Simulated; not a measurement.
**C$_{4}$H$_{4}$O$_{2}$Zr: density, localisation and related maps**

```xyz
11

C     0.5384   -0.9375   -2.9426
C     0.4109   -0.7482   -1.7371
C    -0.7913    1.6107    0.7249
C    -1.3199    2.7092    0.8633
O    -0.9844   -1.6898    1.1394
O     1.8739   -0.3264    1.2268
Zr    0.1557   -0.3528    0.4141
H     0.6485   -1.1001   -4.0014
H    -1.4279   -2.4002    1.6022
H     2.6801   -0.4388    1.7296
H    -1.7839    3.6740    0.9808
```

Geometry: PBE0-D4/def2-SVP; core potentials replace the inner electrons of Zr.

Level of theory: isolated molecule in a Gaussian basis; Kohn-Sham density functional theory, functional PBE0.

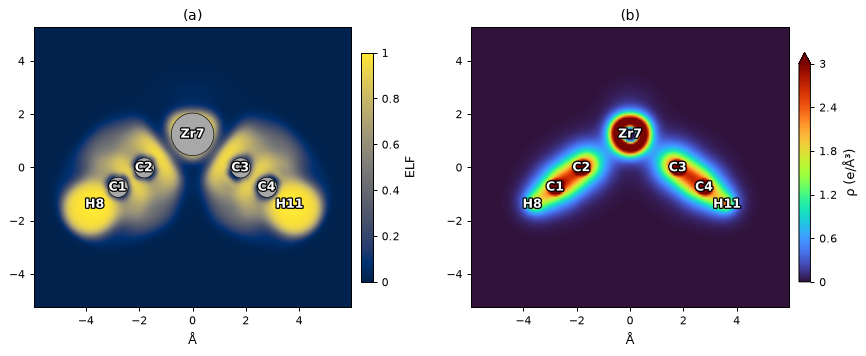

Figure 1. (a) electron localisation function; (b) electron density on the plane of atoms C2, Zr7 and C3. Grey discs cover the atomic cores in the ELF map.

Q: Describe what can be read from this map.

A:
- The plane passes through C, Zr and H nuclei.
- C–C (1.23 Å): ρ is about 2.7 e/Å³ halfway; the ELF peaks at about 0.85 between the atoms: a multiple bond.
- C–Zr (2.20 Å): ρ at the midpoint is about 0.65 e/Å³; the ELF peaks at about 0.95 in the valence shell of C, 0.7 Å from its nucleus, and is about 0.40 at the midpoint.
- C–H (1.08 Å): ρ at the midpoint is about 2 e/Å³; the ELF climbs to about 1 towards the hydrogen, as it does in any bond to H (a covalent bond by its length).

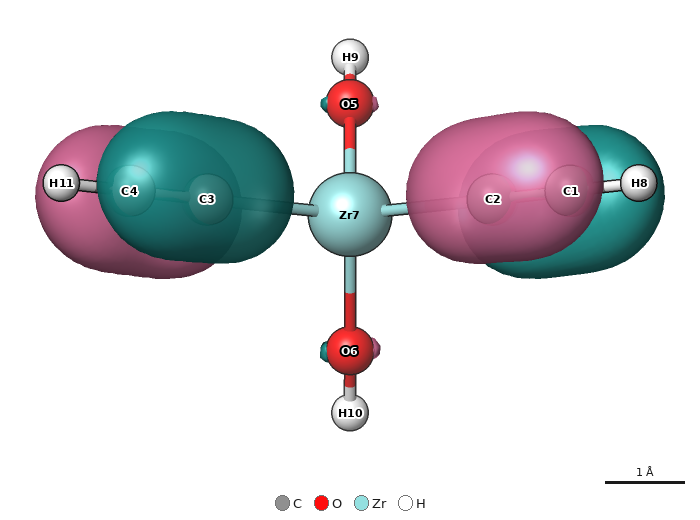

Figure 2. The HOMO at ±0.1 Å⁻³ᐟ² (teal and pink are the two phases), seen from one side.

Q: Describe this orbital and give its energy.

A: By Hirshfeld shares it lies mainly on C1 (about 25 %), C4 (about 25 %), C2 (about 20 %) and C3 (about 20 %). Its energy is −7.77 eV.

The run behind this (11 atoms in its input) took 9 s of wall time on 2 threads of Arm Neoverse V1. Command: `dft run input.yaml --threads 2 --pin off --max-ram 6090MiB --events-out events.jsonl --progress --plain --runs-dir runs`. The host was shared, so the time is rough. The program was a development build.
